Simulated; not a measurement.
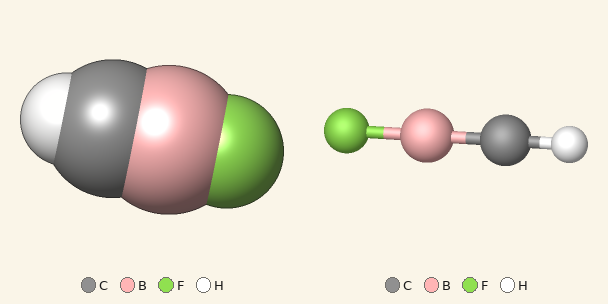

Two views of one molecule.

The species has charge −1 and is a spin singlet. The computed structure is the end point of a PBE0-D4/def2-TZVPD optimisation. No frequency run is at hand to confirm it as a minimum.

What does the picture show?

It has 4 atoms: 1 carbon, 1 hydrogen, 1 boron and 1 fluorine (CHBF(-)). As SMILES it reads `[CH-]=BF`. The point group is C∞v. All atoms lie on one line. Coordination: 1 C linear; 1 B linear.

Time and hardware: a run of the PBE0-D4/def2-TZVPD relaxation behind this (4 atoms in its input) took 3 s (wall time) on 2 threads of AMD EPYC 9R45. The host was shared with other jobs. The program was a development build.
